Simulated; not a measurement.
# Run report: LaBi, single-point calculation

LaBi (P2₁/m, 4 atoms in the cell), computed with DFT, PBE, plane waves, PAW, no spin polarisation.

The structure was built on a prototype by a generator. The geometry comes from this level: r2SCAN (a point of a series of strains). It belongs to a series of runs on one base structure; here: shear_xy strain +2.5%.

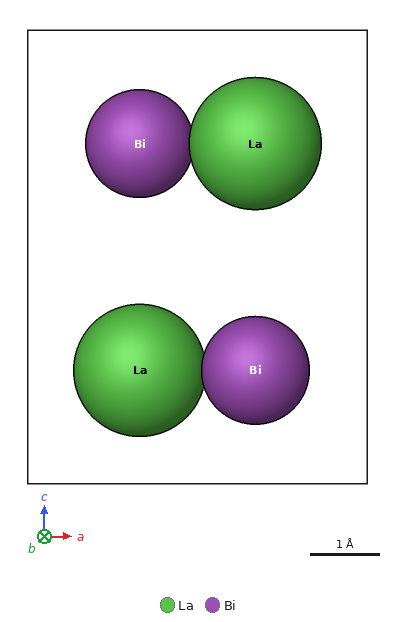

Fig. 1: The structure (spheres-only view of the cell of the calculation, along the b axis).

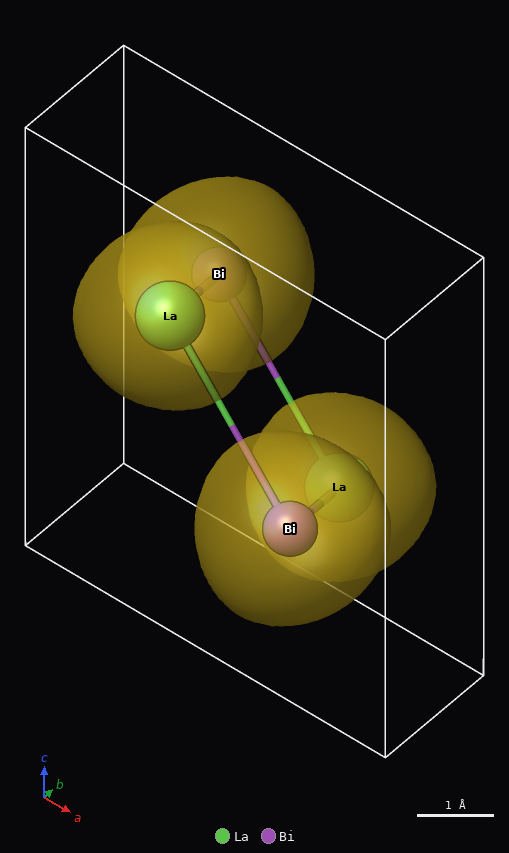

Fig. 2: Isosurface of the valence pseudo-density at 0.3 e/Å³ (yellow), seen slightly off an axis. Sticks mark near contacts. The outline is the cell set on symmetry axes. At this value the density breaks into separate islands; it holds about 75 % of the electrons treated as valence (semicore included). It is pinched off along the La–Bi (3.26 Å) and La–Bi (3.30 Å) contacts. On the grid the lowest density along these lines, outside the cores, is 0.21 e/Å³ (La–Bi, 3.26 Å) and 0.2 e/Å³ (La–Bi, 3.30 Å). In a PAW calculation such maps are meaningful between the atoms, not at the nuclei.

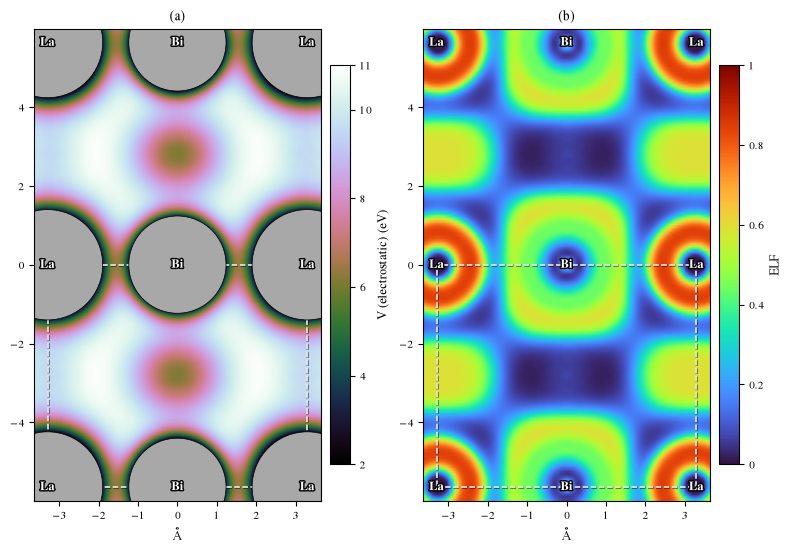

Fig. 3: (a) electrostatic potential energy of an electron; (b) electron localisation function on the (100) plane of the conventional cell. Grey discs, where drawn, cover atomic cores. The plane passes through La and Bi nuclei. La–Bi (3.30 Å): the ELF peaks at about 0.50 in the valence shell of Bi, 1.3 Å from its nucleus, and drops to about 0.25 between the two atoms. The strong features right at La lie inside the PAW spheres (semicore, d or f shells) and say nothing about bonding. Outside the cores the potential energy rises away from the atoms and is highest about 2.0 Å from the nearest atoms; outside the discs it spans about 8 eV, and its zero is arbitrary.

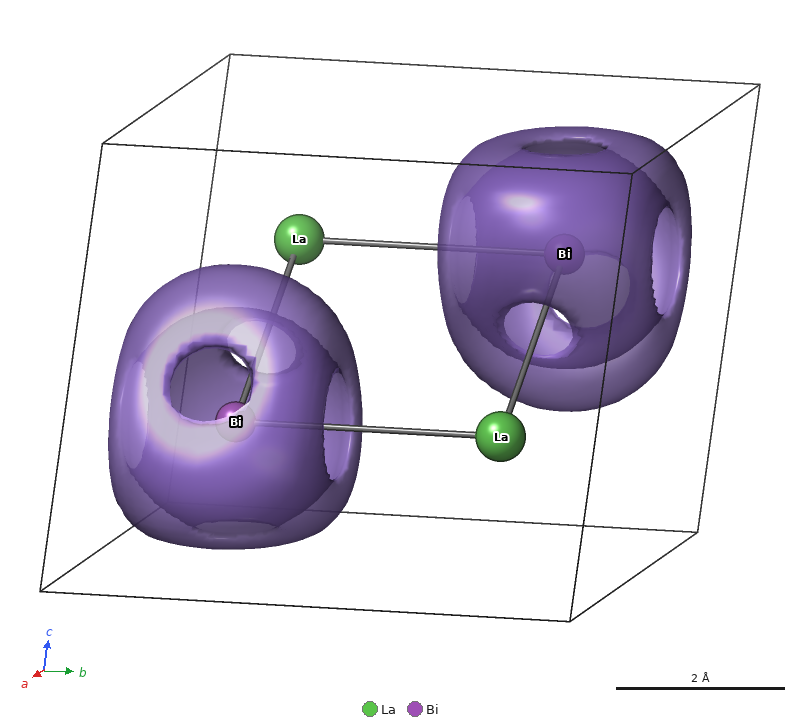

Fig. 4: Isosurface of the electron localisation function at 0.55 (purple), seen slightly off an axis. Only the valence region is drawn (cores and ρ < 0.01 e/Å³ removed). Sticks mark near contacts. The outline is the cell set on symmetry axes. Profiles from the grid: La–Bi (3.26 Å): the ELF peaks at about 0.55 in the valence shell of Bi, 1.3 Å from its nucleus, and drops to about 0.25 between the two atoms. La–Bi (3.30 Å): the ELF peaks at about 0.50 in the valence shell of Bi, 1.3 Å from its nucleus, and drops to about 0.25 between the two atoms.

These pictures come from the run below.

Input:
```yaml
crystal:
  lattice:
    - [5.6397206673, 0.0716244524, 0.0]
    - [-2.7578317382, 4.8483291419, 0.0]
    - [0.0, 0.0, 6.5938366232]
  atoms:
    - { symbol: La, position: [0.330000443, 0.6666967348, 0.25] }
    - { symbol: La, position: [0.669999557, 0.3333032652, 0.75] }
    - { symbol: Bi, position: [0.6705208032, 0.3331260482, 0.25] }
    - { symbol: Bi, position: [0.3294791968, 0.6668739518, 0.75] }
kpoints:
  mp_grid: { grid: [6, 6, 4] }
  band_path:
    path:
      - [0.0, 0.0, 0.0]
      - [0.5, 0.0, 0.0]
      - [0.3333333333, 0.3333333333, 0.0]
      - [0.0, 0.0, 0.5]
      - [0.5, 0.0, 0.5]
      - [0.3333333333, 0.3333333333, 0.5]
    npoints: 1
hamiltonian:
  xc: pbe
scf:
  occupations: { method: fermi_dirac, width: 0.02 }
  n_extra_bands: 5
output:
  forces: true
  stress: true
  eigenvalues: true
  write_density: true
  write_potential: true
  elf: true
  volumetric_format: npy
```

Launched with:
```bash
dft run input.yaml --threads 4 --pin off --max-ram 3686MiB --backend cpu --events-out ev --progress --plain --runs-dir out
```

The program's output:
```
scf.n_extra_bands = 5 over 26 filled bands (N_el = 52.0): the run solves 31 bands
Engine: dft, x86_64-unknown-linux-gnu
Pseudopotentials: kind: paw
Pseudopotential: La, paw, valence charge 11, recommended cutoff 420 eV (normal), La.paw
Pseudopotential: Bi, paw, valence charge 15, recommended cutoff 420 eV (normal), Bi.paw
Functional definition: PBE
  parameter kappa = 0.804
  parameter beta = 0.06672455060314922
  exchange = pbe_x(kappa = kappa, mu = beta*pi^2/3)
  correlation = pbe_c(beta = beta)
Crystal: 4 atoms, lattice volume = 181.599 Å³
Basis set: ecut = 420 eV, 3569 PW (Γ), exchange–correlation on 80×80×90 points (8 copies of the dense FFT grid, shifted against one another)
Bands: 31, of which v1, the nominal top of the filled ones, is band 26 counted from 1 (25 counted from 0)
Symmetry: 4 space group operations
Space group: P21/m (ITA 11), of the structure as read, at distance tolerance 5.7e-5 Å
k-points: 60 of 144
Non-local potential: La, projectors of the file, l = 0: 3, l = 1: 2, l = 2: 2, l = 3: 3
Non-local potential: Bi, projectors of the file, l = 0: 2, l = 1: 2, l = 2: 2, l = 3: 2
PAW form: soft (Blöchl's): semilocal exchange-correlation on the pseudo side does not see the compensation charge
PAW one-centre angular grid: La, 590 points (default); XC on 64 Gauss nodes
PAW one-centre angular grid: Bi, 590 points (default); XC on 64 Gauss nodes
Initial density: superposition of atomic densities (neutral atoms: chi_scale 0, normalization atom), corrected by the library's trained network
Initial wavefunctions: pseudopotential atomic-orbital guess
Functional: x = pbe(κ = 0.804, μ = 0.2195149727645171), c = pbe(β = 0.06672455060314922)
SCF iter   1: F=—  HF=-37296.567513 eV  |F-HF|=—  |Δ(HF+E_count)|=         —  Δρ=2.06e-3  dr2=1.22e-2  ethr=1.77e-3  ⟨swp⟩=7.9  Hψ=8783  notcnv=0
preconditioner: auto → Resta (q_TF=auto, 2.215 Å⁻¹)  ε∞=6.2  [insulator: Δε(μ)=0.251 eV  Ē_g=4.845 eV  σ=0.020 eV  W_gap=0.51  n_scr=24 (ndim 8)  ℏωp=11.0 eV  f_vac=0.114  D(μ)=0.36/eV (n_scr^D=0)  ε∞_Penn≈6.2]
SCF iter   2: F=—  HF=-37296.567174 eV  |F-HF|=—  |Δ(HF+E_count)|=   3.40e-4  Δρ=1.17e-3  dr2=4.85e-3  ethr=2.35e-5  ⟨swp⟩=5.2  Hψ=4754  notcnv=0  defer=27
SCF iter   3: F=—  HF=-37296.567304 eV  |F-HF|=—  |Δ(HF+E_count)|=   1.30e-4  Δρ=2.17e-4  dr2=2.48e-4  ethr=9.33e-6  ⟨swp⟩=3.9  Hψ=3064  notcnv=0  defer=27
SCF iter   4: F=—  HF=-37296.567470 eV  |F-HF|=—  |Δ(HF+E_count)|=   1.66e-4  Δρ=9.13e-5  dr2=4.93e-5  ethr=4.77e-7  ⟨swp⟩=2.3  Hψ=2993  notcnv=0  defer=27
SCF iter   5: F=—  HF=-37296.567555 eV  |F-HF|=—  |Δ(HF+E_count)|=   8.49e-5  Δρ=3.74e-5  dr2=5.35e-6  ethr=9.48e-8  ⟨swp⟩=2.0  Hψ=2604  notcnv=0  defer=27
SCF iter   6: F=—  HF=-37296.567563 eV  |F-HF|=—  |Δ(HF+E_count)|=   8.43e-6  Δρ=1.41e-5  dr2=5.86e-7  ethr=1.03e-8  ⟨swp⟩=2.6  Hψ=3530  notcnv=0  defer=27
SCF iter   7: F=-37296.567564 eV  HF=-37296.567564 eV  |F-HF|=5.92e-8  |Δ(HF+E_count)|=   7.52e-7  Δρ=3.49e-6  dr2=3.38e-8  ethr=1.92e-10  ⟨swp⟩=20.5  Hψ=18303  notcnv=0
SCF 1 converged in 7 iterations: F = -37296.567564 eV  dr2 = 3.38e-8
  Residual-converged pass: ⟨swp⟩=1.0  Hψ=2101  notcnv=0  max |occ|·‖R‖ = 7.1e-9 eV (tolerance 1.0e-8 eV)  dr2=3.38e-8  dr2_onsite=8.51e-10  max |Δocc| = 5.5e-12
  greatest PAW one-centre occupation: 0.986 electrons in one spin orbital (limit 2), on the Bi atom at site 3 (counted from 0), in its partial waves of l = 2
NSCF: frozen V_eff on 6 k-points
SCF converged after 7 iterations
Free energy (F): -37296.567564 eV
Harris-Foulkes:  -37296.567564 eV  (|F-HF|=5.92e-8)
Internal energy: -37296.567095 eV  (E = F + TS)
E sigma→0 (E₀):  -37296.567330 eV
Entropy (-TS):   -0.000469 eV (-0.117 meV/atom)
Fermi energy:    7.480482 eV
--- Per-component energies (eV) ---
  E_band       = -440.119986
  E_kinetic    = 989.000696
  E_local      = -4803.100640  (includes V_loc(G=0)·N_el)
  E_nonlocal   = 1306.245796
  E_hartree    = 1674.452920
  E_xc         = -578.080684
  E_vxc        = -579.924844  (∫ρ·V_xc dr)
  E_paw        = -32161.343120  (= ΣΔE_a)
  E_vpaw       = -701.244946  (= ΣTr[D̂ρ^β])
  E_aug_tail   = -0.000891  (compensation charges beyond the density's cutoff)
  E_ewald      = -3723.741172
  E_smearing   = -0.000469  (= −TS)
  E_closure    = 0.000000  (closes the sum)
  Σ components = -37296.567564   (vs F -37296.567564, Δ=0.00e0)
--- Forces (eV/Å), atoms counted from 1 ---
  atom   1  La    -0.00176941     0.00125594    -0.00000000
  atom   2  La     0.00176941    -0.00125594     0.00000000
  atom   3  Bi     0.00257211     0.00022059    -0.00000000
  atom   4  Bi    -0.00257211    -0.00022059     0.00000000
  max |Σ_I F_I| component: 2.71e-20 eV/Å
--- Stress (GPa, compression-positive) ---
        0.240078      -0.005951      -0.000000
       -0.005951       0.253225       0.000000
       -0.000000       0.000000      -0.014977
  P = ⅓ Tr σ = 0.1594 GPa (1.594 kbar)
--- Band table (eV; the first three rows and the last of 60) ---
  k-point 0: bands = ["-25.7443", "-25.7303", "-14.2821", "-14.2721", "-14.2703", "-14.2692", "-14.2678", "-14.2670", "-14.2371", "-14.2362", "-14.2276", "-14.2273", "-9.4960", "-9.4513", "-9.4506", "-9.3887", "-9.3850", "-9.3325", "-2.8293", "-2.4894", "5.8095", "5.8383", "5.9081", "5.9362", "6.0747", "7.5271", "8.1402", "8.2043", "8.3914", "8.8501", "8.8588"]
  k-point 1: bands = ["-25.7419", "-25.7320", "-14.2891", "-14.2821", "-14.2706", "-14.2699", "-14.2682", "-14.2678", "-14.2354", "-14.2346", "-14.2288", "-14.2284", "-9.4699", "-9.4406", "-9.4405", "-9.3967", "-9.3936", "-9.3551", "-2.6713", "-2.4228", "5.5631", "5.7340", "5.7619", "5.7828", "5.8108", "6.2993", "8.4597", "8.5074", "8.5229", "8.8584", "8.8627"]
  k-point 2: bands = ["-25.7366", "-25.7366", "-14.2941", "-14.2941", "-14.2708", "-14.2708", "-14.2685", "-14.2685", "-14.2318", "-14.2318", "-14.2313", "-14.2313", "-9.4182", "-9.4182", "-9.4165", "-9.4165", "-9.4097", "-9.4097", "-2.4285", "-2.4285", "5.3121", "5.3121", "5.6703", "5.6703", "5.6977", "5.6977", "8.7281", "8.7281", "8.7908", "8.7908", "8.8022"]
  k-point 59: bands = ["-25.7357", "-25.7357", "-14.3003", "-14.3003", "-14.2628", "-14.2628", "-14.2544", "-14.2544", "-14.2331", "-14.2331", "-14.2323", "-14.2323", "-9.5815", "-9.5815", "-9.4383", "-9.4383", "-9.3192", "-9.3192", "-2.1940", "-2.1940", "4.7578", "4.7578", "6.0211", "6.0211", "6.2560", "6.2560", "8.6739", "8.6739", "8.7892", "8.7892", "8.8687"]
```

File bands.tsv:
```
# k_distance	band_0	band_1	band_2	band_3	band_4	band_5	band_6	band_7	band_8	band_9	band_10	band_11	band_12	band_13	band_14	band_15	band_16	band_17	band_18	band_19	band_20	band_21	band_22	band_23	band_24	band_25	band_26	band_27	band_28	band_29	band_30
# fermi_ev = 7.480482
# lock_threshold_ev = 1e-6
# [0, 0, 0] at k_distance = 0.000000
# [0.5, 0, 0] at k_distance = 0.636264
# [0.3333333333, 0.3333333333, 0] at k_distance = 1.011782
# [0, 0, 0.5] at k_distance = 1.887439
# [0.5, 0, 0.5] at k_distance = 2.523703
# [0.3333333333, 0.3333333333, 0.5] at k_distance = 2.899221
# levels_relative_to = fermi_ev
# free_energy_ev = -37296.567564
# largest_residual_norms_ev = 1.112e-3 7.666e-4 8.342e-4 6.874e-4 1.491e-3 6.348e-4 1.528e-3 1.574e-3 1.588e-3 1.527e-3 9.187e-4 8.418e-4 6.901e-4 6.401e-4 7.838e-4 7.425e-4 6.029e-4 8.321e-4 8.863e-4 1.173e-3 2.020e-3 1.272e-3 1.164e-3 1.375e-3 1.024e-3 1.723e-3 1.863e-3 2.587e-3 3.738e-3 4.665e-3 4.378e-3
0.000000	-33.224757	-33.210809	-21.762579	-21.752599	-21.750802	-21.749641	-21.748263	-21.747524	-21.717594	-21.716638	-21.708058	-21.707805	-16.976496	-16.931756	-16.931067	-16.869158	-16.865441	-16.812982	-10.309735	-9.969842	-1.671021	-1.642178	-1.572428	-1.544325	-1.405827	0.046574	0.659748	0.723815	0.910930	1.369597	1.378342
0.636264	-33.219239	-33.214549	-21.765730	-21.762966	-21.746223	-21.743361	-21.734233	-21.732561	-21.717742	-21.716115	-21.711349	-21.706881	-16.999966	-16.963828	-16.959323	-16.918235	-16.880214	-16.863470	-9.953654	-9.837321	-2.179583	-1.550696	-1.206850	-1.206202	-1.057493	-0.557286	0.435363	0.950941	1.040759	1.378601	1.417023
1.011782	-33.216793	-33.216748	-21.764911	-21.764747	-21.744126	-21.740545	-21.733021	-21.732992	-21.718779	-21.713649	-21.713330	-21.706602	-16.984308	-16.981229	-16.978359	-16.890488	-16.890104	-16.887792	-9.871819	-9.871293	-1.729939	-1.701089	-1.527216	-1.106859	-1.092265	-0.289410	0.003604	0.626649	1.359942	1.370730	1.379079
1.887439	-33.217095	-33.217095	-21.774611	-21.774611	-21.751243	-21.751243	-21.748947	-21.748947	-21.712313	-21.712313	-21.711759	-21.711759	-16.898708	-16.898708	-16.896936	-16.896936	-16.890226	-16.890226	-9.909013	-9.909013	-2.168382	-2.168382	-1.810150	-1.810150	-1.782763	-1.782763	1.247667	1.247667	1.310306	1.310306	1.321747
2.523703	-33.216202	-33.216202	-21.781183	-21.781183	-21.745404	-21.745404	-21.733595	-21.733595	-21.714093	-21.714093	-21.712257	-21.712257	-17.063668	-17.063668	-16.919069	-16.919069	-16.795156	-16.795156	-9.660292	-9.660292	-2.770288	-2.770288	-1.473886	-1.473886	-1.193778	-1.193778	1.162245	1.162245	1.320037	1.320037	1.388273
2.899221	-33.216076	-33.216076	-21.781714	-21.781714	-21.742767	-21.742767	-21.733124	-21.733124	-21.713889	-21.713889	-21.712772	-21.712772	-17.068493	-17.068493	-16.933053	-16.933053	-16.789351	-16.789351	-9.635635	-9.635635	-2.728950	-2.728950	-1.352439	-1.352439	-1.333263	-1.333263	1.000389	1.000389	1.301782	1.301782	1.397445
```

File rho_z.tsv:
```
# z_ang	rho[e/angstrom^3]
# format = dft-planar-average/11
# lattice	5.639720667	0.071624452	0.000000000
# lattice	-2.757831738	4.848329142	0.000000000
# lattice	0.000000000	0.000000000	6.593836623
# sites	4
# site	57	0.022472904	3.256001309	1.648459156
# site	57	2.859416025	1.663952285	4.945377467
# site	83	2.862844443	1.663130413	1.648459156
# site	83	0.019044486	3.256823182	4.945377467
0.000000	6.195596e-2
0.146530	6.452737e-2
0.293059	7.315300e-2
0.439589	9.003509e-2
0.586119	1.195865e-1
0.732649	1.660750e-1
0.879178	2.370489e-1
1.025708	3.357787e-1
1.172238	4.465039e-1
1.318767	5.470419e-1
1.465297	6.203874e-1
1.611827	6.546742e-1
1.758356	6.430089e-1
1.904886	5.879482e-1
2.051416	4.992532e-1
2.197946	3.911052e-1
2.344475	2.835230e-1
2.491005	1.979143e-1
2.637535	1.403801e-1
2.784064	1.029484e-1
2.930594	8.032272e-2
3.077124	6.798829e-2
3.223653	6.257711e-2
3.370183	6.257711e-2
3.516713	6.798829e-2
3.663243	8.032272e-2
3.809772	1.029484e-1
3.956302	1.403801e-1
4.102832	1.979143e-1
4.249361	2.835230e-1
4.395891	3.911052e-1
4.542421	4.992532e-1
4.688950	5.879482e-1
4.835480	6.430089e-1
4.982010	6.546742e-1
5.128540	6.203874e-1
5.275069	5.470419e-1
5.421599	4.465039e-1
5.568129	3.357787e-1
5.714658	2.370489e-1
5.861188	1.660750e-1
6.007718	1.195865e-1
6.154248	9.003509e-2
6.300777	7.315300e-2
6.447307	6.452737e-2
```

File v_z.tsv:
```
# z_ang	v_es[eV]	v_tot[eV]
# format = dft-planar-average/11
# xc	pbe
# density_cutoff_ev	1680
# datasets	La=:simpson_from_first_knot:soft	Bi=:simpson_from_first_knot:soft
# lattice	5.639720667	0.071624452	0.000000000
# lattice	-2.757831738	4.848329142	0.000000000
# lattice	0.000000000	0.000000000	6.593836623
# sites	4
# site	57	0.022472904	3.256001309	1.648459156
# site	57	2.859416025	1.663952285	4.945377467
# site	83	2.862844443	1.663130413	1.648459156
# site	83	0.019044486	3.256823182	4.945377467
0.000000	9.816622e0	3.634683e0
0.146530	9.695197e0	3.474586e0
0.293059	9.321622e0	3.007430e0
0.439589	8.660366e0	2.103163e0
0.586119	7.645521e0	6.405153e-1
0.732649	6.156022e0	-1.454747e0
0.879178	4.093163e0	-4.227680e0
1.025708	1.616468e0	-7.424253e0
1.172238	-8.109977e-1	-1.046153e1
1.318767	-2.705176e0	-1.280735e1
1.465297	-3.845669e0	-1.423540e1
1.611827	-4.283584e0	-1.480319e1
1.758356	-4.142747e0	-1.461774e1
1.904886	-3.371396e0	-1.363740e1
2.051416	-1.846043e0	-1.174282e1
2.197946	3.622718e-1	-9.002170e0
2.344475	2.882619e0	-5.805070e0
2.491005	5.194705e0	-2.762611e0
2.637535	6.969447e0	-3.215391e-1
2.784064	8.203148e0	1.444890e0
2.930594	9.030218e0	2.621068e0
3.077124	9.541465e0	3.283362e0
3.223653	9.786369e0	3.593307e0
3.370183	9.786369e0	3.593307e0
3.516713	9.541465e0	3.283362e0
3.663243	9.030218e0	2.621068e0
3.809772	8.203148e0	1.444890e0
3.956302	6.969447e0	-3.215391e-1
4.102832	5.194705e0	-2.762611e0
4.249361	2.882619e0	-5.805070e0
4.395891	3.622718e-1	-9.002170e0
4.542421	-1.846043e0	-1.174282e1
4.688950	-3.371396e0	-1.363740e1
4.835480	-4.142747e0	-1.461774e1
4.982010	-4.283584e0	-1.480319e1
5.128540	-3.845669e0	-1.423540e1
5.275069	-2.705176e0	-1.280735e1
5.421599	-8.109977e-1	-1.046153e1
5.568129	1.616468e0	-7.424253e0
5.714658	4.093163e0	-4.227680e0
5.861188	6.156022e0	-1.454747e0
6.007718	7.645521e0	6.405153e-1
6.154248	8.660366e0	2.103163e0
6.300777	9.321622e0	3.007430e0
6.447307	9.695197e0	3.474586e0
```

Key numbers:

| quantity | value |
| --- | --- |
| outcome | converged |
| space group (tolerance 0.01 Å) | P2₁/m (11) |
| electrons treated | 52 |
| free energy | −37296.5676 eV |
| Fermi energy | 7.480 eV |
| band gap | none (metallic) |
| pressure | 0.16 GPa |
| largest force (length of the vector) | 0.003 eV/Å |
| hardware | 4 threads of an x86-64 CPU, shared host |
| wall time | 14 s (CPU time 50 s) |
| peak memory | 0.71 GiB |

Notes:

Spin–orbit coupling is left out, which matters for Bi.
